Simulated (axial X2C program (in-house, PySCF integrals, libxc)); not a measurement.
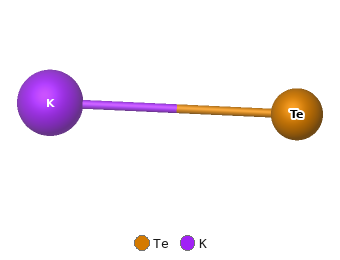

The molecule at the reference distance of 3.623 Å.

**Relativistic diatomic calculation for TeK⁺**

- system: TeK⁺, single determinant with Ω = 2 (not the lowest found). The distance is the PBE0 minimum at charge 1.
- method: expectation values, HF and Kohn-Sham, two-component X2C with atomic mean-field Coulomb and Gaunt terms, Te dyall-cv3z, K dyall-cv3z (cores contracted) (axial X2C program (in-house, PySCF integrals, libxc))

## The input
```
{"zs": [52, 19], "q": 1, "bas": ["dyall-cv3z", "dyall-cv3z"], "r0": 3.21, "levels": ["PBE0", "HF", "BHandHLYP", "BP86", "B3LYP"], "nst": 3}
```

The line is the task of a batch: nuclear charges, charge, bases, the levels to run, a first guess of the distance and further settings. This report covers the levels named above. The log is that of the reference distance, started from orbitals converged before.

Hardware: 1 thread of Arm Neoverse N1, 16 GiB of memory available, shared host.

Launched within a batch (the task file carries these settings):
```bash
python <driver script> task.json out
```

## The program's output
```
two-component X2C + atomic mean field  PBE0
basis functions 222  fitting functions 996  grid points 5807
iter        total energy     max residual
   1      -7392.395030440     9.18e-06
   2      -7392.395030441     5.27e-06
converged
one-electron -10416.75790926  Coulomb 3094.77609705  exact exchange -51.86258068  xc functional -158.70022453  nuclear repulsion 144.30777930  atomic mean-field constant -4.15819232
```

## Expectation values by level of theory

```
                                             quantity     PBE0       HF  BHandHLYP     BP86    B3LYP
effective field for an electron dipole moment (GV/cm)    −2.52    −2.81      −1.56    −2.32    −1.68
           field gradient at the first nucleus (a.u.)     5.51     5.21       4.02     5.49     4.44
          field gradient at the second nucleus (a.u.)  −0.0479  −0.0579    −0.0613  −0.0440  −0.0601
                           A∥/gI, first nucleus (MHz)      516      437        540      553      560
                          A∥/gI, second nucleus (MHz)     13.5     10.2       13.5     15.3     15.3
```

Each column comes from one determinant with 2 or more unpaired spinors, which can mix states, in a basis with contracted cores. The spread over the levels shows only part of the uncertainty.

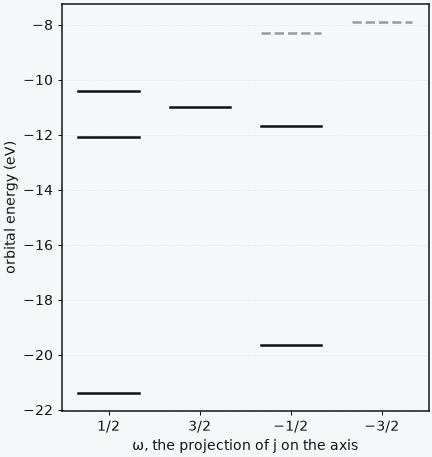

Orbital energies (PBE0) near the frontier at 3.62 Å, filled (solid) and empty (dashed). The highest filled spinor (1/2; 96 % Te p, 2 % K d) lies at −10.39 eV, the lowest empty one (−1/2; 87 % Te p, 6 % K s) at −8.29 eV.

## Summary

- outcome: converged
- wall time: 7.2 s
- peak memory: 0.48 GiB
